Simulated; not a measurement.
# Site preference of a vacancy of Ge in Ge(100) slab, H on both faces (72 atoms), part 2 of 3

Aim: make a vacancy of Ge at several sites of Ge(100) slab, H on both faces (72 atoms), relax each, and compare their energies.

Kohn-Sham DFT, RPBE, PAW (set soft_1), plane waves.

The cell: 36 Ge and 36 H. Sampling is at Γ alone, for a cell whose shortest periodic width is 12 Å.

So far. Step 2 (Single point at the start): The r.m.s. force at the start is 0.36 eV/Å. Step 3 (Relaxation): The relaxation converged after 26 steps, 3.10 eV below its start, with a largest force component of 0.0040 eV/Å.

**4. Single point at the relaxed geometry**

One more single point at the end of the walk gives the fuller output and checks the residual forces.

input.yaml

```yaml
crystal:
  lattice:
    - [12.00243, 0.0, 0.0]
    - [0.0, 12.00243, 0.0]
    - [0.0, 0.0, 18.01019]
  atoms:
    - { symbol: Ge, position: [0.16672, 0.18202, 0.38988] }
    - { symbol: Ge, position: [0.99247, 0.21842, 0.45941] }
    - { symbol: Ge, position: [0.9915, 0.38491, 0.54113] }
    - { symbol: Ge, position: [0.16832, 0.01533, 0.61072] }
    - { symbol: Ge, position: [0.1663, 0.51523, 0.38962] }
    - { symbol: Ge, position: [0.99221, 0.55152, 0.45945] }
    [... 60 atom lines left out ...]
    - { symbol: H, position: [0.78898, 0.41022, 0.6781] }
    - { symbol: H, position: [0.87898, 0.228, 0.662] }
    - { symbol: H, position: [0.88535, 0.72563, 0.34021] }
    - { symbol: H, position: [0.7945, 0.90668, 0.32056] }
    - { symbol: H, position: [0.88311, 0.56032, 0.66104] }
    - { symbol: H, position: [0.79165, 0.74151, 0.67882] }
kpoints:
  mp_grid: { grid: [1, 1, 1] }
hamiltonian:
  xc: rpbe
  pseudopotentials: { kind: paw, paw: { folder: soft_1 } }
scf:
  occupations: { method: fixed }
output:
  forces: true
  populations: true
  dos:
    method: { smearing: { sigma: 0.08 } }
    de: 0.1
    projected:
      site_lists:
        Ge: [Ge]
        H: [H]
        slab: [0, 1, 2, 3, 4, 5, 6, 7, 8, 9, 10, 11, 12, 13, 14, 15, 16, 17, 18, 19, 20, 21, 22, 23, 24, 25, 26, 27, 28, 29, 30, 31, 32, 33, 34, 35]
        hydrogen: [36, 37, 38, 39, 40, 41, 42, 43, 44, 45, 46, 47, 48, 49, 50, 51, 52, 53, 54, 55, 56, 57, 58, 59, 60, 61, 62, 63, 64, 65, 66, 67, 68, 69, 70, 71]
  eigenvalues: true
  write_density: true
  write_potential: true
  volumetric_format: npy
  elf: true
```

Started as:

```console
$ dft run input.yaml --threads 4 --pin off --max-ram 15872MiB --backend cpu --events-out ev --progress --plain --runs-dir out
```

Numbers of over 12 decimals in the logs are rounded to 6 here.

The log of the run:

```text
[...]
Crystal: 72 atoms, lattice volume = 2594.518 Å³
Basis set: ecut = 420 eV, 50653 PW (Γ), exchange–correlation on 162×162×250 points (8 copies of the dense FFT grid, shifted against one another)
Bands: 342, of which v1, the nominal top of the filled ones, is band 270 counted from 1 (269 counted from 0)
Symmetry: 1 space group operations
[...]
k-points: 1
[...]
SCF iter   1: F=—  HF=-155395.610363 eV  |F-HF|=—  |Δ(HF+E_count)|=         —  Δρ=4.02e-2  dr2=3.33e1  ethr=3.10e-3  ⟨swp⟩=4.0  Hψ=1070  notcnv=0  defer=65
[...]
SCF iter  12: F=-155388.037254 eV  HF=-155388.037254 eV  |F-HF|=2.33e-8  |Δ(HF+E_count)|=   7.35e-8  Δρ=9.19e-7  dr2=1.96e-8  ethr=1.85e-11  ⟨swp⟩=19.0  Hψ=2947  notcnv=0
SCF 1 converged in 12 iterations: F = -155388.037254 eV  dr2 = 1.96e-8
[...]
WARN: The output density's exchange-correlation potential varies sharply where the density is thin. Do not read a vacuum level from v_tot or v_xc, or from such a field of the output density. On a cell that repeats whose density bears no net charge and no dipole along the vacuum's axis use v_es (v_loc + v_h of the components); [...]
SCF converged after 12 iterations
Free energy (F): -155388.037254 eV
[...]
Internal energy: -155388.037254 eV  (E = F + TS)
E sigma→0 (E₀):  -155388.037254 eV
Fermi energy:    -0.696265 eV
[...]
--- Forces (eV/Å), atoms counted from 1 ---
  atom   1  Ge    -0.00026059    -0.00177035    -0.00026481
  atom   2  Ge    -0.00078960     0.00022285     0.00219813
  atom   3  Ge     0.00134073    -0.00080658    -0.00016130
  atom   4  Ge     0.00063882     0.00131991    -0.00064545
  atom   5  Ge     0.00040480    -0.00173916     0.00211364
  atom   6  Ge    -0.00088608    -0.00086183     0.00047958
  atom   7  Ge    -0.00094904     0.00084840    -0.00003396
  atom   8  Ge     0.00011877    -0.00085767    -0.00094549
  atom   9  Ge    -0.00050523    -0.00032689     0.00217392
  atom  10  Ge    -0.00067601    -0.00124051    -0.00016843
  atom  11  Ge    -0.00141866    -0.00068337     0.00113165
  atom  12  Ge     0.00041155     0.00069445     0.00121577
  atom  13  Ge    -0.00079387    -0.00361948    -0.00119101
  atom  14  Ge     0.00105071    -0.00046052     0.00014483
[...]
atom  71  H      0.00047677    -0.00031683    -0.00060277
  atom  72  H     -0.00013600    -0.00048796    -0.00112896
  max |Σ_I F_I| component: 1.40e-5 eV/Å
--- Band table (eV) ---
[...]
--- Löwdin populations: 72 sites ---
  site symbol       q [e]
     0     Ge     13.8378
     1     Ge     13.9861
     2     Ge     13.9866
[...]
71      H      1.0229
  spilling = 0.003580 (of n_electrons = 540.000000)
```

Wall time 33 s (4 threads of Arm Neoverse V2, shared host); peak memory 2.6 GiB.

The program notes that the exchange-correlation potential is rough where the density is thin.

Numbers from this run:

```yaml
free_energy: -155388.0373 eV
free_energy_per_atom: -2158.1672 eV/atom
scf_cycles: 12
r_m_s_force_component: 0.00126 eV/Å
longest_force: 0.00495 eV/Å
fermi_energy: -0.6963 eV
spacing_of_highest_filled_and_lowest_empty_level: 1.769 eV
potential_in_mid_vacuum_over_the_fermi_level: 4.957 eV
potential_4p5_a_over_the_upper_face: 4.957 eV
potential_4p5_a_under_the_lower_face: 4.958 eV
spilling_of_the_projection: 0.00358
```

**5. Vacancy of Ge, site Ge13**

The site has 4 bonded neighbours (Ge2H2) at 2.01 Å on average, by cutoffs that count no bonds between two metal atoms or like ions, in the slab. The change is made in the relaxed cell and the atoms are relaxed again, with spin allowed.

input.yaml

```yaml
crystal:
  lattice:
    - [12.00243, 0.0, 0.0]
    - [0.0, 12.00243, 0.0]
    - [0.0, 0.0, 18.01019]
  atoms:
    [... atom lines 1 to 9 left out ...]
    - { symbol: Ge, position: [0.99513, 0.88507, 0.45936] }
    - { symbol: Ge, position: [0.99421, 0.05178, 0.54091] }
    - { symbol: Ge, position: [0.168, 0.6824, 0.61107] }
    - { symbol: Ge, position: [0.33963, 0.22228, 0.45994], spin: 0.6 }
    - { symbol: Ge, position: [0.33855, 0.38883, 0.54143] }
    - { symbol: Ge, position: [0.50437, 0.00382, 0.61859] }
    - { symbol: Ge, position: [0.50206, 0.50544, 0.38213] }
    [... atom lines 17 to 71 left out ...]
magnetization:
  spin_polarized: true
kpoints:
  mp_grid: { grid: [1, 1, 1] }
hamiltonian:
  xc: rpbe
  pseudopotentials: { kind: paw, paw: { folder: soft_1 } }
scf:
  occupations: { method: fermi_dirac, width: 0.025 }
  lower_state_search: "off"
output:
  forces: true
  eigenvalues: true
relax:
  f_tol: 0.05
  max_steps: 90
```

The log of the run:

```text
[...]
Crystal: 71 atoms, lattice volume = 2594.518 Å³
Basis set: ecut = 420 eV, 50653 PW (Γ), exchange–correlation on 162×162×250 points (8 copies of the dense FFT grid, shifted against one another)
Bands: 336, of which v1, the nominal top of the filled ones, is band 263 counted from 1 (262 counted from 0)
Symmetry: 1 space group operations
[...]
k-points: 1
[...]
Starting moments: Σ|m| = 2.4 μB on 4 of 71 sites
[...]
SCF iter   1: F=—  HF=-151089.396276 eV  |F-HF|=—  |Δ(HF+E_count)|=         —  Δρ=2.11e-2 (↑2.10e-2 ↓2.11e-2)  dr2=3.22e1  dr2_m=1.40e0  M=2.000 μB ∫|m|=2.051 μB  β_m=0.30  ethr=3.10e-3  ⟨swp⟩=6.0  Hψ=2568  notcnv=0  defer=53
[...]
spin=Collinear: Resta preconditioning applied to the charge; magnetization (m = ρ↑ − ρ↓) channel mixes plain (no charge-response kernel on spin).
SCF iter   2: F=—  HF=-151085.112500 eV  |F-HF|=—  |Δ(HF+E_count)|=    4.28e0  Δρ=1.40e-2 (↑1.39e-2 ↓1.40e-2)  dr2=1.37e1  dr2_m=7.14e-1  M=2.000 μB ∫|m|=2.066 μB  β_m=0.30  ethr=3.10e-3  ⟨swp⟩=2.0  Hψ=794  notcnv=0  defer=126
[...]
SCF iter   7: F=—  HF=-151082.358949 eV  |F-HF|=—  |Δ(HF+E_count)|=   1.42e-2  Δρ=1.02e-3 (↑9.89e-4 ↓1.02e-3)  dr2=2.01e-3  dr2_m=2.36e-2  M=2.000 μB ∫|m|=2.106 μB  β_m=0.30  ethr=1.19e-6  ⟨swp⟩=2.0  Hψ=733  notcnv=0  defer=126
[...]
spin-set hold released at iteration 7 (site moments contracting): the magnetisation degrees of freedom join the quasi-Newton model from the next iteration; the mixer history was flushed
SCF iter   8: F=—  HF=-151082.365855 eV  |F-HF|=—  |Δ(HF+E_count)|=   6.91e-3  Δρ=7.42e-4 (↑7.12e-4 ↓7.42e-4)  dr2=1.32e-3  dr2_m=1.23e-2  M=2.000 μB ∫|m|=2.111 μB  β_m=0.65  ethr=3.81e-7  ⟨swp⟩=2.5  Hψ=662  notcnv=0  defer=126
[...]
SCF iter  14: F=-151082.379669 eV  HF=-151082.379668 eV  |F-HF|=1.37e-6  |Δ(HF+E_count)|=   9.22e-6  Δρ=7.48e-6 (↑7.48e-6 ↓5.11e-6)  dr2=2.51e-6  dr2_m=8.26e-7  M=2.000 μB ∫|m|=2.133 μB  ethr=4.42e-9  ⟨swp⟩=4.0  Hψ=2092  notcnv=0
SCF 1 converged in 14 iterations: F = -151082.379669 eV  dr2 = 2.51e-6
[...]
relax step   1: F+E_penalty+E_count = -151082.37966887 eV  Δ(F+E_penalty+E_count) = +0.000e0 eV  max|allowed force component| = 3.764e-1 eV/Å  Δτ_max = 0.0000 Å  (14 SCF iters, dr2 threshold 6.25e-5 eV, accepted)
[... from here on, the SCF cycles and remarks between the steps are left out ...]
relax step   2: F+E_penalty+E_count = -151082.60581327 eV  Δ(F+E_penalty+E_count) = -2.261e-1 eV  max|allowed force component| = 1.676e-1 eV/Å  Δτ_max = 0.1960 Å  (11 SCF iters, dr2 threshold 8.86e-6 eV, accepted)
relax step   3: F+E_penalty+E_count = -151082.76981351 eV  Δ(F+E_penalty+E_count) = -1.640e-1 eV  max|allowed force component| = 2.837e-1 eV/Å  Δτ_max = 0.1952 Å  (14 SCF iters, accepted)
relax step   4: F+E_penalty+E_count = -151082.98948220 eV  Δ(F+E_penalty+E_count) = -2.197e-1 eV  max|allowed force component| = 5.148e-1 eV/Å  Δτ_max = 0.1955 Å  (10 SCF iters, dr2 threshold 1.60e-5 eV, accepted)
relax step   5: F+E_penalty+E_count = -151083.66394069 eV  Δ(F+E_penalty+E_count) = -6.745e-1 eV  max|allowed force component| = 1.597e0 eV/Å  Δτ_max = 0.1949 Å  (19 SCF iters, dr2 threshold 1.00e-4 eV, accepted)
relax step   6: F+E_penalty+E_count = -151084.87524008 eV  Δ(F+E_penalty+E_count) = -1.211e0 eV  max|allowed force component| = 1.837e0 eV/Å  Δτ_max = 0.1950 Å  (13 SCF iters, dr2 threshold 1.00e-4 eV, accepted)
relax step   7: F+E_penalty+E_count = -151085.96588372 eV  Δ(F+E_penalty+E_count) = -1.091e0 eV  max|allowed force component| = 1.582e0 eV/Å  Δτ_max = 0.1950 Å  (10 SCF iters, dr2 threshold 1.00e-4 eV, accepted)
relax step   8: F+E_penalty+E_count = -151086.54941167 eV  Δ(F+E_penalty+E_count) = -5.835e-1 eV  max|allowed force component| = 7.032e-1 eV/Å  Δτ_max = 0.1950 Å  (9 SCF iters, dr2 threshold 1.00e-4 eV, accepted)
relax step   9: F+E_penalty+E_count = -151087.01795796 eV  Δ(F+E_penalty+E_count) = -4.685e-1 eV  max|allowed force component| = 5.662e-1 eV/Å  Δτ_max = 0.2000 Å  (9 SCF iters, dr2 threshold 9.77e-5 eV, accepted)
relax step  10: F+E_penalty+E_count = -151087.35626501 eV  Δ(F+E_penalty+E_count) = -3.383e-1 eV  max|allowed force component| = 4.438e-1 eV/Å  Δτ_max = 0.1949 Å  (9 SCF iters, dr2 threshold 6.33e-5 eV, accepted)
relax step  11: F+E_penalty+E_count = -151087.55108138 eV  Δ(F+E_penalty+E_count) = -1.948e-1 eV  max|allowed force component| = 3.044e-1 eV/Å  Δτ_max = 0.1998 Å  (8 SCF iters, dr2 threshold 1.00e-4 eV, accepted)
relax step  12: F+E_penalty+E_count = -151087.67609218 eV  Δ(F+E_penalty+E_count) = -1.250e-1 eV  max|allowed force component| = 2.296e-1 eV/Å  Δτ_max = 0.2000 Å  (9 SCF iters, dr2 threshold 4.36e-5 eV, accepted)
relax step  13: F+E_penalty+E_count = -151087.76740374 eV  Δ(F+E_penalty+E_count) = -9.131e-2 eV  max|allowed force component| = 1.300e-1 eV/Å  Δτ_max = 0.1943 Å  (9 SCF iters, dr2 threshold 2.48e-5 eV, accepted)
relax step  14: F+E_penalty+E_count = -151087.82648973 eV  Δ(F+E_penalty+E_count) = -5.909e-2 eV  max|allowed force component| = 1.190e-1 eV/Å  Δτ_max = 0.1944 Å  (10 SCF iters, dr2 threshold 5.41e-6 eV, accepted)
relax step  15: F+E_penalty+E_count = -151087.87514148 eV  Δ(F+E_penalty+E_count) = -4.865e-2 eV  max|allowed force component| = 6.675e-2 eV/Å  Δτ_max = 0.2000 Å  (10 SCF iters, dr2 threshold 4.54e-6 eV, accepted)
relax step  16: F+E_penalty+E_count = -151087.89538169 eV  Δ(F+E_penalty+E_count) = -2.024e-2 eV  max|allowed force component| = 1.151e-1 eV/Å  Δτ_max = 0.1953 Å  (13 SCF iters, accepted)
relax step  17: F+E_penalty+E_count = -151087.90777147 eV  Δ(F+E_penalty+E_count) = -1.239e-2 eV  max|allowed force component| = 1.073e-1 eV/Å  Δτ_max = 0.0754 Å  (10 SCF iters, dr2 threshold 4.17e-6 eV, accepted)
relax step  18: F+E_penalty+E_count = -151087.93017054 eV  Δ(F+E_penalty+E_count) = -2.240e-2 eV  max|allowed force component| = 3.377e-2 eV/Å  Δτ_max = 0.1075 Å  (9 SCF iters, dr2 threshold 9.99e-6 eV, accepted)
relax step  19: F+E_penalty+E_count = -151087.93017065 eV  Δ(F+E_penalty+E_count) = -1.050e-7 eV  max|allowed force component| = 3.376e-2 eV/Å  Δτ_max = 0.0000 Å  (4 SCF iters, accepted)
relax step  20: F+E_penalty+E_count = -151087.93900204 eV  Δ(F+E_penalty+E_count) = -8.831e-3 eV  max|allowed force component| = 4.585e-2 eV/Å  Δτ_max = 0.1177 Å  (12 SCF iters, accepted)
relax step  21: F+E_penalty+E_count = -151087.94253745 eV  Δ(F+E_penalty+E_count) = -3.535e-3 eV  max|allowed force component| = 1.126e-1 eV/Å  Δτ_max = 0.1140 Å  (11 SCF iters, accepted)
relax step  22: F+E_penalty+E_count = -151087.94591103 eV  Δ(F+E_penalty+E_count) = -3.374e-3 eV  max|allowed force component| = 9.316e-2 eV/Å  Δτ_max = 0.0263 Å  (7 SCF iters, dr2 threshold 1.27e-5 eV, accepted)
relax step  23: F+E_penalty+E_count = -151087.94960779 eV  Δ(F+E_penalty+E_count) = -3.697e-3 eV  max|allowed force component| = 1.318e-2 eV/Å  Δτ_max = 0.0609 Å  (8 SCF iters, dr2 threshold 5.94e-6 eV, accepted)
relax step  24: F+E_penalty+E_count = -151087.94960816 eV  Δ(F+E_penalty+E_count) = -3.769e-7 eV  max|allowed force component| = 1.318e-2 eV/Å  Δτ_max = 0.0000 Å  (5 SCF iters, accepted)
relax step  25: F+E_penalty+E_count = -151087.95057743 eV  Δ(F+E_penalty+E_count) = -9.693e-4 eV  max|allowed force component| = 1.803e-2 eV/Å  Δτ_max = 0.0667 Å  (11 SCF iters, accepted)
SCF converged after 11 iterations
Magnetization: 0.0000 μB (263.0000 up, 263.0000 down)
Absolute magnetization: 0.0000 μB (∫|ρ↑−ρ↓|, with the PAW one-centre terms)
[...]
Per-site moments (μB) at R_I (Å): [(-1.9331301947149574e-8, 0.637697), (-4.8897559193969566e-8, 1.015970), (4.61719980507062e-8, 1.018267), (5.655694346344259e-9, 0.638242), (1.8907434282400676e-9, 0.637056), [...]
Free energy (F): -151087.950577 eV
[...]
Internal energy: -151087.950577 eV  (E = F + TS)
E sigma→0 (E₀):  -151087.950577 eV
Fermi energy:    0.093406 eV
[...]
--- Forces (eV/Å), atoms counted from 1 ---
  atom   1  Ge     0.00409004     0.00813721     0.00257702
  atom   2  Ge     0.00235587     0.00192135     0.00144321
  atom   3  Ge    -0.00159209    -0.00011675    -0.00163044
  atom   4  Ge    -0.00091017     0.01131800     0.00803003
  atom   5  Ge     0.00103818     0.00752510    -0.00402020
  atom   6  Ge     0.00130513     0.00197481     0.00154356
  atom   7  Ge    -0.00517921     0.00680044    -0.00354212
  atom   8  Ge    -0.00177281     0.00838566    -0.00214740
  atom   9  Ge    -0.00335427     0.00564097     0.00228352
  atom  10  Ge    -0.00358087     0.00146839     0.00799321
  atom  11  Ge    -0.00515850    -0.00722131    -0.00338242
  atom  12  Ge    -0.00180759    -0.00043445    -0.00308586
  atom  13  Ge    -0.00477826     0.00489188    -0.00087396
  atom  14  Ge     0.00407699     0.00251888    -0.00860731
[...]
atom  70  H     -0.00126151     0.00047094     0.00247654
  atom  71  H      0.00218222     0.00246201    -0.00117187
  max |Σ_I F_I| component: 8.95e-6 eV/Å
--- Band table (eV) ---
[...]
--- Relaxed structure (25 steps of the walk, 25 accepted, 0 SCFs on fresh bases) ---
  F+E_penalty+E_count = -151087.95057743 eV   max|allowed force component| = 1.803e-2 eV/Å
  atoms:
    - { symbol: Ge, position: [0.165242, 0.177227, 0.389562] }
    - { symbol: Ge, position: [0.995908, 0.217786, 0.461923] }
    - { symbol: Ge, position: [0.976604, 0.386060, 0.541325] }
    - { symbol: Ge, position: [0.193412, 0.012632, 0.610362] }
[...]
- { symbol: H, position: [0.781305, 0.751110, 0.667331] }
```

Wall time 23 min (4 threads); peak memory 4.7 GiB.

The program notes that starting moments were not kept.

The relaxation converged after 25 steps, 5.57 eV below its start, with a largest force component of 0.018 eV/Å.

The surroundings of the place of the removed atom, after relaxation: 10 atoms, nearest first, with positions taken from that point. Atoms keep their numbers of the cell before the removal, where the removed atom was number 13.

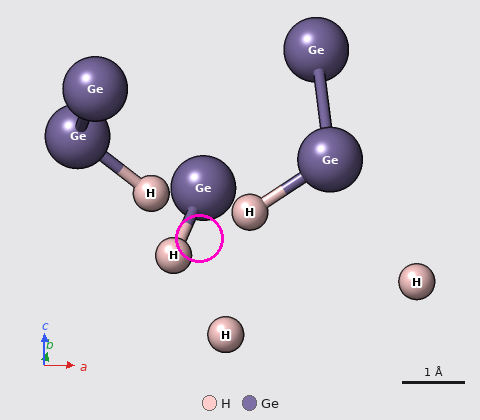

The atoms of the table, within 3.8 Å (arrows a, b, c point along x, y, z); some may hide others. A ring marks the centre wherever it is empty.

| atom | x | y | z | distance (Å) | bonds |
| --- | --- | --- | --- | --- | --- |
| H50 | -0.85 | 0.72 | 0.54 | 1.23 | 1 |
| H49 | 0.86 | -0.90 | 0.70 | 1.43 | 1 |
| Ge14 | -2.04 | 0.51 | 1.49 | 2.58 | 4 |
| Ge26 | 2.13 | -0.67 | 1.56 | 2.72 | 4 |
| H54 | -0.58 | 2.50 | -0.93 | 2.72 | 1 |
| H57 | 0.63 | -2.62 | -0.92 | 2.85 | 1 |
| Ge23 | -1.64 | -1.55 | 2.81 | 3.60 | 4 |
| Ge27 | 1.73 | 1.40 | 2.86 | 3.62 | 4 |
| H61 | 3.46 | 1.08 | -0.85 | 3.72 | 1 |
| Ge17 | -0.20 | 3.75 | -0.10 | 3.76 | 4 |

The column of bonds counts only the pairs H-Ge within 1.89 Å, Ge-Ge within 2.88 Å; other neighbours, such as metal atoms beside each other in a compound, aren't counted, and periodic images can show an atom twice.

The largest move is 2.58 Å, by H49.

(Part 2 of 3 ends here.)

[Logs are printed without paths, hosts, clocks, repeated set-up lines and the standing remarks that a program may print on its own settings, such as how far it seeks lower states.]

[Hosts, paths, dates, database ids (printed as entryN), source tags and the programs' standing remarks are cut or masked in the printed files.]
